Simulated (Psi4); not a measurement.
C2HF2: property calculation

System: C2HF2, multiplicity 2.
Method: CASSCF/6-31G*, ROHF (Psi4 1.11).

The geometry comes from this level: PBE0-D4/def2-TZVP.

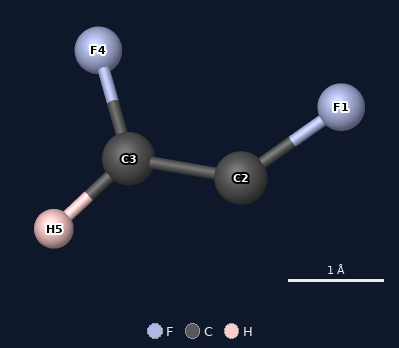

Figure 1. The structure as given in the input (ball-and-stick view, seen at a tilt; atoms are numbered from 1 in the order of the input). Bond lengths as drawn: C–C 1.31 Å, C–F 1.29 to 1.34 Å and C–H 1.08 Å.

### Input (job.dat)
```
memory 1600 mb

molecule mol {
  0 2
  F     -1.049400     0.476000    -1.486200
  C     -0.104000    -0.180300    -0.893200
  C      0.314100    -0.175100     0.351300
  F     -0.242000     0.599600     1.294700
  H      1.131100    -0.793900     0.692000
  units angstrom
  symmetry c1
}

set {
  basis 6-31G*
  reference rohf
  puream true
  scf_type df
  restricted_docc [13]
  active [5]
  mcscf_type df
  mcscf_maxiter 80
  mcscf_r_convergence 0.0001
  mcscf_e_convergence 1e-06
  nat_orbs true
  maxiter 150
}

e, wfn = energy('casscf', return_wfn=True)
oeprop(wfn, 'DIPOLE', 'QUADRUPOLE', 'MULLIKEN_CHARGES', 'LOWDIN_CHARGES')
```

Hardware: 1 thread of Intel Xeon @ 2.90GHz (Ice Lake), 64 GiB of memory available, shared host.

Command:
```bash
psi4 job.dat job.out -n 1
```

### Log
```
Psi4 1.11 release

   => Loading Basis Set <=

    Name: 6-31G*
    Role: ORBITAL
    Keyword: BASIS

         ---------------------------------------------------------
                                   SCF
                             ROHF Reference
                        1 Threads,   1525 MiB Core
         ---------------------------------------------------------

  ==> Geometry <==

    Molecular point group: c1
    Full point group: C1

    Geometry (in Angstrom), charge = 0, multiplicity = 2:

       Center              X                  Y                   Z               Mass
    ------------   -----------------  -----------------  -----------------  -----------------
         F           -0.718100752618     0.232053327866    -1.336312934877    18.998403162730
         C            0.227299247382    -0.424246672134    -0.743312934877    12.000000000000
         C            0.645399247382    -0.419046672134     0.501187065123    12.000000000000
         F            0.089299247382     0.355653327866     1.444587065123    18.998403162730
         H            1.462399247382    -1.037846672134     0.841887065123     1.007825032230

  Running in c1 symmetry.

  Rotational constants: A =      0.89566  B =      0.18401  C =      0.15265 [cm^-1]
  Rotational constants: A =  26851.12464  B =   5516.59573  C =   4576.37418 [MHz]
  Nuclear repulsion =  105.172287960064480

  Charge       = 0
  Multiplicity = 2
  Electrons    = 31
  Nalpha       = 16
  Nbeta        = 15

  ==> Algorithm <==

  SCF Algorithm Type is DF.
  DIIS enabled.
  MOM disabled.
  Fractional occupation disabled.
  Guess Type is SAD.
  Energy threshold   = 1.00e-08
  Density threshold  = 1.00e-08
  Integral threshold = 1.00e-12

  ==> Primary Basis <==

  Basis Set: 6-31G*
    Blend: 6-31G*
    Number of shells: 26
    Number of basis functions: 58
    Number of Cartesian functions: 62
    Spherical Harmonics?: true
    Max angular momentum: 2

   => Loading Basis Set <=

    Name: (6-31G* AUX)
    Role: JKFIT
    Keyword: DF_BASIS_SCF

  ==> Integral Setup <==

  DFHelper Memory: AOs need 0.009 GiB; user supplied 1.118 GiB.
  SCF_SUBTYPE=INCORE selected. In-core MEM_DF algorithm will be used.
  Using in-core AOs.

  ==> MemDFJK: Density-Fitted J/K Matrices <==

    J tasked:                   Yes
    K tasked:                   Yes
    wK tasked:                   No
    Memory [MiB]:              1144
    Algorithm:                 Core
    Schwarz Cutoff:           1E-12
    Mask sparsity (%):       0.6540
    Fitting Condition:        1E-10

   => Auxiliary Basis Set <=

  Basis Set: (6-31G* AUX)
    Blend: CC-PVDZ-JKFIT
    Number of shells: 105
    Number of basis functions: 303
    Number of Cartesian functions: 349
    Spherical Harmonics?: true
    Max angular momentum: 3

  Minimum eigenvalue in the overlap matrix is 4.7785088336E-03.
  Reciprocal condition number of the overlap matrix is 1.1943008334E-03.
    Using symmetric orthogonalization.

  ==> Pre-Iterations <==

  SCF Guess: Superposition of Atomic Densities via on-the-fly atomic UHF (no occupation information).

   -------------------------
    Irrep   Nso     Nmo
   -------------------------
     A         58      58
   -------------------------
    Total      58      58
   -------------------------

  ==> Iterations <==

                           Total Energy        Delta E     RMS |[F,P]|

   @DF-ROHF iter SAD:  -274.33018051824041   -2.74330e+02   0.00000e+00
   @DF-ROHF iter   1:  -275.00379260272513   -6.73612e-01   4.00083e-03 DIIS
   @DF-ROHF iter   2:  -275.05068002854580   -4.68874e-02   1.82640e-03 DIIS
   @DF-ROHF iter   3:  -275.05928065699965   -8.60063e-03   6.29254e-04 DIIS
   @DF-ROHF iter   4:  -275.06054467911690   -1.26402e-03   1.19319e-04 DIIS
   @DF-ROHF iter   5:  -275.06061937081864   -7.46917e-05   4.41641e-05 DIIS
   @DF-ROHF iter   6:  -275.06062636336452   -6.99255e-06   1.62348e-05 DIIS
   @DF-ROHF iter   7:  -275.06062757377919   -1.21041e-06   3.49244e-06 DIIS
   @DF-ROHF iter   8:  -275.06062766343013   -8.96509e-08   7.17869e-07 DIIS
   @DF-ROHF iter   9:  -275.06062766597262   -2.54249e-09   2.81790e-07 DIIS
   @DF-ROHF iter  10:  -275.06062766634165   -3.69027e-10   8.63003e-08 DIIS
   @DF-ROHF iter  11:  -275.06062766638178   -4.01315e-11   1.95876e-08 DIIS
   @DF-ROHF iter  12:  -275.06062766638513   -3.35376e-12   4.84053e-09 DIIS
  Energy and wave function converged.

  ==> Post-Iterations <==

    Orbital Energies [Eh]
    ---------------------

    Doubly Occupied:

       1A    -26.352243     2A    -26.313329     3A    -11.355837
       4A    -11.336708     5A     -1.675234     6A     -1.627375
       7A     -1.055848     8A     -0.853351     9A     -0.769529
      10A     -0.738405    11A     -0.732725    12A     -0.701570
      13A     -0.689252    14A     -0.594952    15A     -0.388285

    Singly Occupied:

      16A     -0.188722

    Virtual:

      17A      0.196801    18A      0.260111    19A      0.297362
      20A      0.491894    21A      0.544662    22A      0.704204
      23A      0.713894    24A      0.760443    25A      0.783548
      26A      0.831611    27A      0.893404    28A      0.968963
      29A      1.111018    30A      1.247852    31A      1.473231
      32A      1.482077    33A      1.524035    34A      1.572669
      35A      1.631225    36A      1.631732    37A      1.681011
      38A      1.715136    39A      1.840881    40A      1.860388
      41A      2.004388    42A      2.065996    43A      2.093137
      44A      2.163684    45A      2.163871    46A      2.188912
      47A      2.214639    48A      2.344910    49A      2.418178
      50A      2.568841    51A      2.630761    52A      2.671547
      53A      2.803014    54A      3.036155    55A      3.044860
      56A      3.293687    57A      3.373761    58A      3.607598

    Final Occupation by Irrep:
              A
    DOCC [    15 ]
    SOCC [     1 ]
    NA   [    16 ]
    NB   [    15 ]

  @DF-ROHF Final Energy:  -275.06062766638513

   => Energetics <=

    Nuclear Repulsion Energy =            105.1722879600644802
    One-Electron Energy =                -589.5955526754828497
    Two-Electron Energy =                 209.3626370490332533
    Total Energy =                       -275.0606276663851304

Computation Completed

Properties will be evaluated at   0.000000,   0.000000,   0.000000 [a0]

Properties computed using the SCF density matrix

 Multipole Moments:

 ------------------------------------------------------------------------------------
     Multipole            Electronic (a.u.)      Nuclear  (a.u.)        Total (a.u.)
 ------------------------------------------------------------------------------------

 L = 1.  Multiply by 2.5417464519 to convert [e a0] to [Debye]
 Dipole X            :         -1.4519754            1.9641372            0.5121618
 Dipole Y            :          1.0438314           -1.5273652           -0.4835338
 Dipole Z            :         -0.7914212            0.6871026           -0.1043186
 Magnitude           :                                                    0.7120372

 ------------------------------------------------------------------------------------

	total time  =          0 seconds =       0.00 minutes
  Constructing Basis Sets for MCSCF...

   => Loading Basis Set <=

    Name: (6-31G* AUX)
    Role: JKFIT
    Keyword: DF_BASIS_SCF

         ---------------------------------------------------------
                Multi-Configurational Self-Consistent Field
                            (a 'D E T C I' module)

         ---------------------------------------------------------

Warning: iopen=0,opentype!=closed. Making iopen=1

   ==> Parameters <==

    EX LEVEL       =        5      H0 BLOCKSIZE  =     1000
    VAL EX LEVEL   =        0      H0 GUESS SIZE =     1000
    H0COUPLINGSIZE =        0      H0 COUPLING   =       NO
    MAXITER        =       12      NUM PRINT     =       20
    NUM ROOTS      =        1      ICORE         =        1
    PRINT LVL      =        1      FCI           =      YES
    R CONV         = 1.00e-07      MIXED         =      YES
    E CONV         = 1.00e-06      MIXED4        =      YES
    R4S            =       NO      REPL OTF      =       NO
    DIAG METHOD    =      SEM      FOLLOW ROOT   =        0
    PRECONDITIONER = DAVIDSON      UPDATE        = DAVIDSON
    S              =   0.5000      Ms0           =       NO
    GUESS VECTOR   =  H0BLOCK      OPENTYPE      = HIGHSPIN
    COLLAPSE SIZE  =        1      HD AVG        = EVANGELISTI
    MAX NUM VECS   =       13      REF SYM       =     AUTO
    IOPEN        =      YES

    EX ALLOW       =  1  1  1  1  1
    STATE AVERAGE  =  0(1.00)

   ==> CI Orbital and Space information <==

   ------------------------------------
               Space    Total     A
   ------------------------------------
                 Nso       58    58
                 Nmo       58    58
               Ndocc       15    15
               Nsocc        1     1
   ------------------------------------
               MCSCF Spaces
   ------------------------------------
         Frozen DOCC        0     0
     Restricted DOCC       13    13
              Active        5     5
     Restricted UOCC       40    40
         Frozen UOCC        0     0
   ------------------------------------

   ==> Setting up CI strings <==

    There are 10 alpha and 10 beta strings
    The CI space requires 100 (1.00E+02) determinants and 1 blocks

   ==> Setting up DF-MCSCF integrals <==

  DFHelper Memory: AOs need 0.009 GiB; user supplied 1.192 GiB.
  SCF_SUBTYPE=INCORE selected. In-core MEM_DF algorithm will be used.
  Using in-core AOs.

  ==> MemDFJK: Density-Fitted J/K Matrices <==

    J tasked:                   Yes
    K tasked:                   Yes
    wK tasked:                   No
    Memory [MiB]:              1220
    Algorithm:                 Core
    Schwarz Cutoff:           1E-12
    Mask sparsity (%):       0.6540
    Fitting Condition:        1E-10

   => Auxiliary Basis Set <=

  Basis Set: (6-31G* AUX)
    Blend: CC-PVDZ-JKFIT
    Number of shells: 105
    Number of basis functions: 303
    Number of Cartesian functions: 349
    Spherical Harmonics?: true
    Max angular momentum: 3

  DFHelper Memory: AOs need 0.009 GiB; user supplied 1.192 GiB.
  SCF_SUBTYPE=INCORE selected. In-core MEM_DF algorithm will be used.
  Using in-core AOs.

   ==> Starting DF-MCSCF iterations <==

           Iter         Total Energy       Delta E   Orb RMS    CI RMS  NCI NORB
   @DF-MCSCF  1:   -275.082130293714   -2.1503e-02  2.74e-03  1.37e-13    1    1  Initial CI
   @DF-MCSCF  2:   -275.098036766441   -1.5906e-02  2.05e-03  6.16e-07    9    1  TS
   @DF-MCSCF  3:   -275.105479785283   -7.4430e-03  1.24e-03  1.46e-06    9    1  TS
   @DF-MCSCF  4:   -275.109082252400   -3.6025e-03  8.04e-04  3.90e-07   10    1  TS, DIIS
   @DF-MCSCF  5:   -275.110674735350   -1.5925e-03  5.38e-04  7.96e-07    9    1  TS, DIIS
   @DF-MCSCF  6:   -275.111458714203   -7.8398e-04  2.47e-04  2.39e-07   10    1  TS, DIIS
   @DF-MCSCF  7:   -275.111468232444   -9.5182e-06  1.04e-04  2.00e-07    8    1  TS, DIIS
   @DF-MCSCF  8:   -275.111471215252   -2.9828e-06  4.47e-05  6.34e-08    8    1  TS, DIIS
   @DF-MCSCF  9:   -275.111474259661   -3.0444e-06  2.03e-05  1.70e-08   10    1  TS, DIIS
   @DF-MCSCF 10:   -275.111474521041   -2.6138e-07  5.93e-06  7.12e-09    9    1  TS, DIIS

          @DF-MCSCF has converged!

   @DF-MCSCF Final Energy: -275.111474521040805

   Computing CI Natural Orbitals

   ==> Starting CI iterations <==

    H0 Block Eigenvalue = -275.11147452

    Simultaneous Expansion Method (Block Davidson Method)
    Using 1 initial trial vectors

     Iter   Root       Total Energy       Delta E      C RMS

   @CI  0:     0   -275.111474521041   -6.8579E+00   3.2313E-13
    Warning: Norm of correction (root 0) is < 1.0E-13
   @CI  1:     0   -275.111474521041   8.8818E-16   1.1198E-13 c

   ==> Energetics <==

    SCF energy =         -275.060627666385130
    Total MCSCF energy = -275.111474521040805

   ==> MCSCF root 0 information <==

    MCSCF Root 0 energy =  -275.111474521040805

   Active Space Natural occupation numbers:

         A   1.980966         A   1.905793         A   1.000008
         A   0.094594         A   0.018639

   The 20 most important determinants:

    *   1    0.967865  (    0,    0)  14AX 15AX 16AA
    *   2    0.195906  (    2,    3)  14AX 16AA 17AX
    *   3    0.096612  (    1,    1)  14AX 15AA 16AB 17AA
    *   4    0.086930  (    6,    7)  15AX 16AA 18AX
    *   5    0.048403  (    0,    3)  14AX 15AA 16AA 17AB
    *   6    0.048209  (    2,    0)  14AX 15AB 16AA 17AA
    *   7   -0.027101  (    6,    3)  14AB 15AA 16AA 17AB 18AA
    *   8   -0.026426  (    2,    7)  14AA 15AB 16AA 17AA 18AB
    *   9   -0.023093  (    3,    6)  14AB 15AA 16AA 17AA 18AB
    *  10    0.019144  (    9,    9)  16AA 17AX 18AX
    *  11   -0.018511  (    5,    4)  14AA 15AB 16AA 17AB 18AA
    *  12    0.013417  (    3,    4)  15AX 16AA 17AX
    *  13    0.008852  (    8,    8)  15AA 16AB 17AA 18AX
    *  14    0.007325  (    2,    2)  14AA 15AB 16AX 17AA
    *  15   -0.006359  (    1,    4)  14AA 15AX 17AX
    *  16    0.006058  (    0,    9)  14AA 15AA 16AA 17AB 18AB
    *  17    0.005866  (    9,    0)  14AB 15AB 16AA 17AA 18AA
    *  18   -0.004892  (    4,    7)  14AA 15AX 18AX
    *  19    0.004687  (    9,    7)  15AB 16AA 17AA 18AX
    *  20    0.004671  (    5,    6)  14AX 16AA 18AX

Properties will be evaluated at   0.000000,   0.000000,   0.000000 [a0]

Properties computed using the CASSCF density matrix

 Multipole Moments:

 ------------------------------------------------------------------------------------
     Multipole            Electronic (a.u.)      Nuclear  (a.u.)        Total (a.u.)
 ------------------------------------------------------------------------------------

 L = 1.  Multiply by 2.5417464519 to convert [e a0] to [Debye]
 Dipole X            :         -1.4258735            1.9641372            0.5382638
 Dipole Y            :          1.0271822           -1.5273652           -0.5001830
 Dipole Z            :         -0.7701547            0.6871026           -0.0830522
 Magnitude           :                                                    0.7394651

 ------------------------------------------------------------------------------------

Properties will be evaluated at   0.000000,   0.000000,   0.000000 [a0]
OEProp: No title given, name of density matrix used for the following properties is 'T'

 Multipole Moments:

 ------------------------------------------------------------------------------------
     Multipole            Electronic (a.u.)      Nuclear  (a.u.)        Total (a.u.)
 ------------------------------------------------------------------------------------

 L = 1.  Multiply by 2.5417464519 to convert [e a0] to [Debye]
 Dipole X            :         -1.4258735            1.9641372            0.5382638
 Dipole Y            :          1.0271822           -1.5273652           -0.5001830
 Dipole Z            :         -0.7701547            0.6871026           -0.0830522
 Magnitude           :                                                    0.7394651

 L = 2.  Multiply by 1.3450342976 to convert [e a0^2] to [Debye ang]
 Quadrupole XX       :        -49.1365980           34.4987353          -14.6378628
 Quadrupole XY       :         16.8529468          -17.6158813           -0.7629345
 Quadrupole XZ       :        -42.5011001           42.6946279            0.1935278
 Quadrupole YY       :        -32.3212104           17.2613852          -15.0598252
 Quadrupole YZ       :         -6.2324768            5.6826387           -0.5498381
 Quadrupole ZZ       :       -161.0421953          144.2141171          -16.8280781
 Traceless XX        :         31.6967365          -30.8260106            0.8707260
 Traceless YY        :         48.5121241          -48.0633607            0.4487635
 Traceless ZZ        :        -80.2088607           78.8893713           -1.3194894

 ------------------------------------------------------------------------------------
  Mulliken Charges: (a.u.)
   Center  Symbol    Alpha    Beta     Spin     Total
       1     F     4.70261  4.65278  0.04982 -0.35539
       2     C     3.33168  2.30435  1.02733  0.36397
       3     C     2.84154  2.93571 -0.09416  0.22275
       4     F     4.71079  4.70017  0.01062 -0.41096
       5     H     0.41337  0.40699  0.00638  0.17964

   Total alpha = 16.00000, Total beta = 15.00000, Total charge = -0.00000

  Lowdin Charges: (a.u.)
   Center  Symbol    Alpha    Beta     Spin     Total
       1     F     4.58901  4.50882  0.08019 -0.09783
       2     C     3.40577  2.46817  0.93759  0.12606
       3     C     2.98393  3.01847 -0.03455 -0.00240
       4     F     4.59030  4.57875  0.01155 -0.16905
       5     H     0.43100  0.42579  0.00521  0.14322

  Total alpha = 16.00000, Total beta = 15.00000, Total charge =  0.00000

    Psi4 run time: 0:00:00.94
```

### Summary

- outcome: converged
- total energy: −275.111475 hartree
- SCF energy: −275.060628 hartree
- CASSCF energy: −275.111475 hartree
- correlation energy: −0.050847 hartree
- basis functions: 58
- wall time: 2 s
- peak memory: 0.18 GiB

### Notes

The record of the run, not the program, notes: active space taken by orbital order; may be a local solution.
